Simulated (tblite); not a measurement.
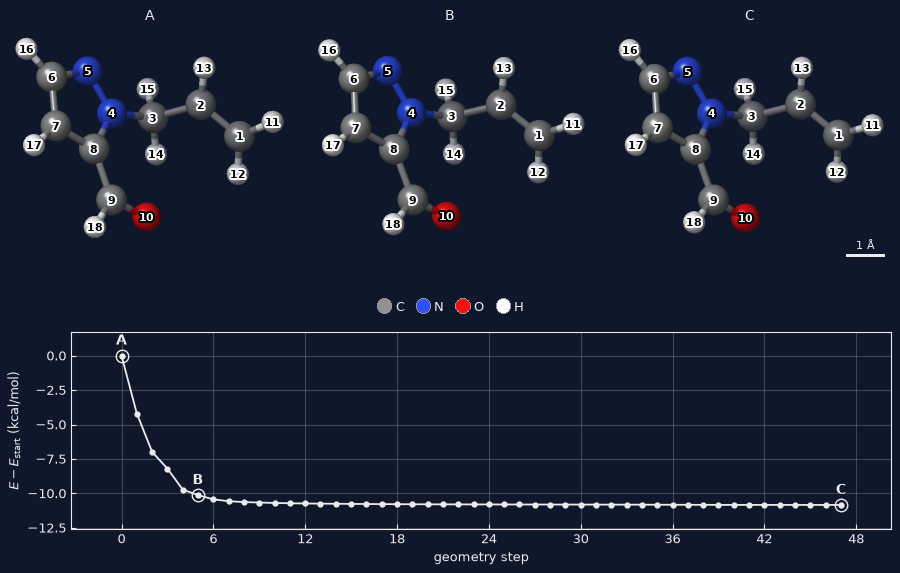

Frames of a relaxation of C7H8N2O, marked on the history of the run. A ball-and-stick model, seen at a tilt.

Computed with tblite 0.8.0, GFN2-xTB geometry optimisation, gas phase. 

Q: What happens along the run?

A: The largest move after the best rigid fit is that of H18, 0.13 Å. Largest moves by element: H 0.13 Å, C 0.10 Å, O 0.06 Å, N 0.06 Å. Among the contacts that change: C9–O10 1.261 → 1.209 Å, C3–N4 1.475 → 1.441 Å, N5–C6 1.360 → 1.328 Å, C1–C2 1.347 → 1.318 Å. Bond angles that change, for instance: C8–C9–H18 122.1° → 112.2°, O10–C9–H18 114.3° → 121.0°, C2–C1–H11 115.2° → 121.8°. Over 47 geometry steps the energy falls by 10.8 kcal/mol. From step 0 to 5: H16 moves most (0.10 Å), energy −10.1 kcal/mol. From step 5 to 47: H atoms move most (0.08 Å), energy −0.71 kcal/mol.

```json
{"step": "0", "E − E(0), kcal/mol": "0.00"}
{"step": "1", "E − E(0), kcal/mol": "-4.20"}
{"step": "2", "E − E(0), kcal/mol": "-6.99"}
{"step": "3", "E − E(0), kcal/mol": "-8.20"}
{"step": "4", "E − E(0), kcal/mol": "-9.72"}
{"step": "5", "E − E(0), kcal/mol": "-10.13"}
{"step": "6", "E − E(0), kcal/mol": "-10.43"}
{"step": "7", "E − E(0), kcal/mol": "-10.57"}
{"step": "8", "E − E(0), kcal/mol": "-10.63"}
{"step": "9", "E − E(0), kcal/mol": "-10.66"}
{"step": "10", "E − E(0), kcal/mol": "-10.69"}
{"step": "12", "E − E(0), kcal/mol": "-10.73"}
{"step": "14", "E − E(0), kcal/mol": "-10.75"}
{"step": "16", "E − E(0), kcal/mol": "-10.77"}
{"step": "18", "E − E(0), kcal/mol": "-10.79"}
{"step": "20", "E − E(0), kcal/mol": "-10.79"}
{"step": "22", "E − E(0), kcal/mol": "-10.80"}
{"step": "24", "E − E(0), kcal/mol": "-10.80"}
{"step": "26", "E − E(0), kcal/mol": "-10.81"}
{"step": "28", "E − E(0), kcal/mol": "-10.81"}
{"step": "29", "E − E(0), kcal/mol": "-10.81"}
{"step": "31", "E − E(0), kcal/mol": "-10.82"}
{"step": "33", "E − E(0), kcal/mol": "-10.82"}
{"step": "35", "E − E(0), kcal/mol": "-10.82"}
{"step": "37", "E − E(0), kcal/mol": "-10.83"}
{"step": "39", "E − E(0), kcal/mol": "-10.83"}
{"step": "41", "E − E(0), kcal/mol": "-10.84"}
{"step": "43", "E − E(0), kcal/mol": "-10.84"}
{"step": "45", "E − E(0), kcal/mol": "-10.84"}
{"step": "47", "E − E(0), kcal/mol": "-10.84"}
```
